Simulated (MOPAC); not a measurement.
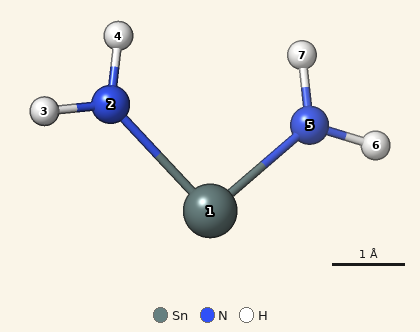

Figure 1. The structure (ball-and-stick view, seen at a tilt; atoms are numbered from 1 in the order of the input). Sticks mark near contacts. Bond lengths as drawn: H–N 1.01 Å and N–Sn 2.04 Å.

**SnN2H4: energy and gradient calculation**

- system: SnN2H4 (Sn(NH2)2), SMILES [NH2][Sn][NH2]
- method: PM7, closed shell, dispersion built in (MOPAC 23.2.5)

The geometry comes from this level: GFN2-xTB.

Input file (job.mop):
```
PM7 1SCF DISP GRADIENTS BONDS AUX(PRECISION=9) THREADS=1
Sn(NH2)2, PM7

Sn 0.006530 1 0.647270 1 -1.264570 1
N 1.498510 1 -0.012540 1 -0.035880 1
H 2.488560 1 0.042320 1 -0.220400 1
H 1.377620 1 -0.461000 1 0.860060 1
N -1.497420 1 0.042250 1 -0.022460 1
H -2.486630 1 0.156170 1 -0.187430 1
H -1.387170 1 -0.414470 1 0.870670 1
```

Hardware: 1 thread of Arm Neoverse N1, 98 GiB of memory available, shared host.

Command:
```bash
mopac job.mop
```

Output:
```
MOPAC v23.2.5
PM7 CALCULATION RESULTS

 *  PM7        - The PM7 Hamiltonian to be used
 *  1SCF       - DO 1 SCF AND THEN STOP
 *  THREADS=1  - MULTI-THREADING NOT USED
 *  AUX        - OUTPUT AUXILIARY INFORMATION
 *  GRADIENTS  - ALL GRADIENTS TO BE PRINTED
 *  DISP       - PRINT DISPERSION AND HYDROGEN BOND ENERGIES
 *  BONDS      - FINAL BOND-ORDER MATRIX TO BE PRINTED
PM7 1SCF DISP GRADIENTS BONDS AUX(PRECISION=9) THREADS=1
 Sn(NH2)2, PM7

   ATOM   CHEMICAL          X               Y               Z
  NUMBER   SYMBOL      (ANGSTROMS)     (ANGSTROMS)     (ANGSTROMS)

     1      Sn          0.00653000  *   0.64727000  *  -1.26457000  *
     2       N          1.49851000  *  -0.01254000  *  -0.03588000  *
     3       H          2.48856000  *   0.04232000  *  -0.22040000  *
     4       H          1.37762000  *  -0.46100000  *   0.86006000  *
     5       N         -1.49742000  *   0.04225000  *  -0.02246000  *
     6       H         -2.48663000  *   0.15617000  *  -0.18743000  *
     7       H         -1.38717000  *  -0.41447000  *   0.87067000  *

          CARTESIAN COORDINATES

    NO.       ATOM           X           Y           Z

     1        Sn          0.0065      0.6473     -1.2646
     2         N          1.4985     -0.0125     -0.0359
     3         H          2.4886      0.0423     -0.2204
     4         H          1.3776     -0.4610      0.8601
     5         N         -1.4974      0.0423     -0.0225
     6         H         -2.4866      0.1562     -0.1874
     7         H         -1.3872     -0.4145      0.8707

           Empirical Formula: H4 N2 Sn  =     7 atoms

      MOLECULAR POINT GROUP   :   C2v

      RHF CALCULATION, NO. OF DOUBLY OCCUPIED LEVELS = 9

 -------------------------------------------------------------------------------
 PM7 1SCF DISP GRADIENTS BONDS AUX(PRECISION=9) THREADS=1
 Sn(NH2)2, PM7

     1SCF WAS SPECIFIED, SO BFGS WAS NOT USED
     SCF FIELD WAS ACHIEVED

                              PM7 CALCULATION

          FINAL HEAT OF FORMATION =         27.35382 KCAL/MOL =     114.44839 KJ/MOL

          TOTAL ENERGY            =     -11885.74872 KCAL/MOL = ELECTRONIC ENERGY + CORE-CORE REPULSION
          ENERGY OF ATOMS         =      11913.28176 KCAL/MOL
                              SUM =         27.53304 KCAL/MOL
          DISPERSION ENERGY       =         -0.17922 KCAL/MOL
                              SUM =         27.35382 KCAL/MOL = FINAL HEAT OF FORMATION

          TOTAL ENERGY            =       -515.41485 EV
          ELECTRONIC ENERGY       =      -1248.65212 EV
          CORE-CORE REPULSION     =        733.23728 EV
          COSMO AREA              =        109.67 SQUARE ANGSTROMS
          COSMO VOLUME            =         98.22 CUBIC ANGSTROMS

          GRADIENT NORM           =         47.23686          =       17.85386 PER ATOM
          IONIZATION POTENTIAL    =          8.802176 EV
          HOMO LUMO ENERGIES (EV) =         -8.802  1.694
          NO. OF FILLED LEVELS    =          9
          MOLECULAR WEIGHT        =        150.7350         POINT GROUP:  C2v

          MOLECULAR DIMENSIONS (Angstroms)

            Atom       Atom       Distance
            H     6    H     3     4.97660
            H     7   Sn     1     2.39078
            N     5    H     4     0.02340

          SCF CALCULATIONS        =          1

          WALL-CLOCK TIME         =      0.012 SECONDS
          COMPUTATION TIME        =      0.012 SECONDS

          LARGEST ATOMIC GRADIENTS

          Atom     Label                     Cartesian Gradients           Cartesian Coordinates       |Gradient|
                                           X          Y          Z        X          Y          Z

             1      Sn                   0.156     17.320    -33.722    0.00653    0.64727   -1.26457     37.910
             6       H                 -12.215     -0.532      1.880   -2.48663    0.15617   -0.18743     12.370
             7       H                  -1.898     -5.343     10.691   -1.38717   -0.41447    0.87067     12.102
             4       H                   1.594     -5.361     10.668    1.37762   -0.46100    0.86006     12.045
             3       H                  11.802     -1.388      1.567    2.48856    0.04232   -0.22040     11.986
             2       N                   9.082     -2.255      4.516    1.49851   -0.01254   -0.03588     10.391
             5       N                  -8.522     -2.441      4.401   -1.49742    0.04225   -0.02246      9.897

       FINAL  POINT  AND  DERIVATIVES

   PARAMETER     ATOM    TYPE            VALUE        GRADIENT
      1          1 Sn    CARTESIAN X     0.006530      0.156303  KCAL/ANGSTROM
      2          1 Sn    CARTESIAN Y     0.647270     17.319685  KCAL/ANGSTROM
      3          1 Sn    CARTESIAN Z    -1.264570    -33.722250  KCAL/ANGSTROM
      4          2  N    CARTESIAN X     1.498510      9.082221  KCAL/ANGSTROM
      5          2  N    CARTESIAN Y    -0.012540     -2.255051  KCAL/ANGSTROM
      6          2  N    CARTESIAN Z    -0.035880      4.515714  KCAL/ANGSTROM
      7          3  H    CARTESIAN X     2.488560     11.802270  KCAL/ANGSTROM
      8          3  H    CARTESIAN Y     0.042320     -1.387826  KCAL/ANGSTROM
      9          3  H    CARTESIAN Z    -0.220400      1.567138  KCAL/ANGSTROM
     10          4  H    CARTESIAN X     1.377620      1.593883  KCAL/ANGSTROM
     11          4  H    CARTESIAN Y    -0.461000     -5.360720  KCAL/ANGSTROM
     12          4  H    CARTESIAN Z     0.860060     10.667703  KCAL/ANGSTROM
     13          5  N    CARTESIAN X    -1.497420     -8.521932  KCAL/ANGSTROM
     14          5  N    CARTESIAN Y     0.042250     -2.441359  KCAL/ANGSTROM
     15          5  N    CARTESIAN Z    -0.022460      4.400854  KCAL/ANGSTROM
     16          6  H    CARTESIAN X    -2.486630    -12.214616  KCAL/ANGSTROM
     17          6  H    CARTESIAN Y     0.156170     -0.531622  KCAL/ANGSTROM
     18          6  H    CARTESIAN Z    -0.187430      1.879581  KCAL/ANGSTROM
     19          7  H    CARTESIAN X    -1.387170     -1.898128  KCAL/ANGSTROM
     20          7  H    CARTESIAN Y    -0.414470     -5.343107  KCAL/ANGSTROM
     21          7  H    CARTESIAN Z     0.870670     10.691260  KCAL/ANGSTROM

   ATOM   CHEMICAL          X               Y               Z
  NUMBER   SYMBOL      (ANGSTROMS)     (ANGSTROMS)     (ANGSTROMS)

     1      Sn          0.00653000  *   0.64727000  *  -1.26457000  *
     2       N          1.49851000  *  -0.01254000  *  -0.03588000  *
     3       H          2.48856000  *   0.04232000  *  -0.22040000  *
     4       H          1.37762000  *  -0.46100000  *   0.86006000  *
     5       N         -1.49742000  *   0.04225000  *  -0.02246000  *
     6       H         -2.48663000  *   0.15617000  *  -0.18743000  *
     7       H         -1.38717000  *  -0.41447000  *   0.87067000  *

                             CARTESIAN COORDINATES

   1   Sn        0.006530000     0.647270000    -1.264570000
   2    N        1.498510000    -0.012540000    -0.035880000
   3    H        2.488560000     0.042320000    -0.220400000
   4    H        1.377620000    -0.461000000     0.860060000
   5    N       -1.497420000     0.042250000    -0.022460000
   6    H       -2.486630000     0.156170000    -0.187430000
   7    H       -1.387170000    -0.414470000     0.870670000

           Empirical Formula: H4 N2 Sn  =     7 atoms

      MOLECULAR POINT GROUP   :   C2v

                  EIGENVALUES
 -34.23719 -33.69163 -15.89807 -15.45350 -14.38754 -13.20669  -9.62789  -9.55886
  -8.80218   1.69390   2.82465   2.85976   6.58242   6.81787   7.54667   7.57923

              NET ATOMIC CHARGES AND DIPOLE CONTRIBUTIONS

  ATOM NO.   TYPE          CHARGE      No. of ELECS.   s-Pop       p-Pop
    1         Sn           0.903458        3.0965     1.61586     1.48069
    2          N          -1.000857        6.0009     1.59743     4.40342
    3          H           0.276886        0.7231     0.72311
    4          H           0.272328        0.7277     0.72767
    5          N          -1.000966        6.0010     1.59767     4.40330
    6          H           0.276788        0.7232     0.72321
    7          H           0.272363        0.7276     0.72764
 DIPOLE           X         Y         Z       TOTAL
 POINT-CHG.     0.015     1.785    -3.485     3.916
 HYBRID        -0.026    -2.727     5.333     5.990
 SUM           -0.011    -0.942     1.847     2.074

          ATOMIC ORBITAL ELECTRON POPULATIONS

     Atom    s        px        py        pz
    1 Sn   1.61586   0.38784   0.35758   0.73527
    2  N   1.59743   1.26281   1.76117   1.37944
    3  H   0.72311
    4  H   0.72767
    5  N   1.59767   1.26353   1.75527   1.38450
    6  H   0.72321
    7  H   0.72764

          BONDING CONTRIBUTION OF EACH M.O.

  1.2662  1.2607  1.9662  1.9799  1.6804  1.7256  0.5922  0.1282  0.2231 -0.8180
 -1.2859 -1.5104 -1.7970 -1.7635 -1.8284 -1.8193

            (VALENCIES)   BOND ORDERS

     1 Sn     (1.760)     2  N 0.851     5  N 0.851     7  H 0.015     4  H 0.015     3  H 0.014     6  H 0.014

     2  N     (2.682)     4  H 0.906     3  H 0.902     1 Sn 0.851     5  N 0.018

     3  H     (0.923)     2  N 0.902     1 Sn 0.014

     4  H     (0.926)     2  N 0.906     1 Sn 0.015

     5  N     (2.682)     7  H 0.906     6  H 0.902     1 Sn 0.851     2  N 0.018

     6  H     (0.923)     5  N 0.902     1 Sn 0.014

     7  H     (0.926)     5  N 0.906     1 Sn 0.015

 *                    *
 * JOB ENDED NORMALLY *
 *                    *

 TOTAL JOB TIME:             0.02 SECONDS

 == MOPAC DONE ==
```

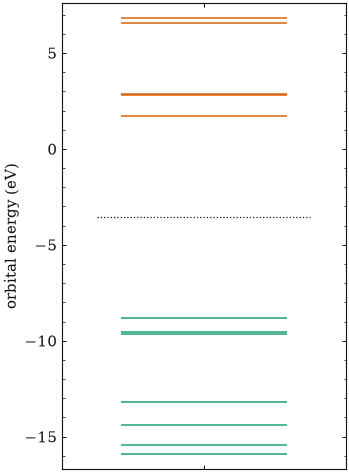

Figure 2. Orbital energies near the frontier; the dotted line parts filled from empty levels, and levels within 0.02 eV of each other stand side by side. Highest filled −8.80 eV, lowest empty 1.69 eV, 10.49 eV apart.

Summary:

- outcome: converged
- total energy: −18.941146 hartree
- dispersion energy: −0.000286 hartree
- heat of formation: 27.35 kcal/mol
- basis functions: 16
- largest force: 1.644 eV/Å
- HOMO: −8.80 eV
- LUMO: 1.69 eV
- dipole moment: 2.07 D
- peak memory: 0.12 GiB

Remarks:

MOPAC's energies along a path are heats of formation.
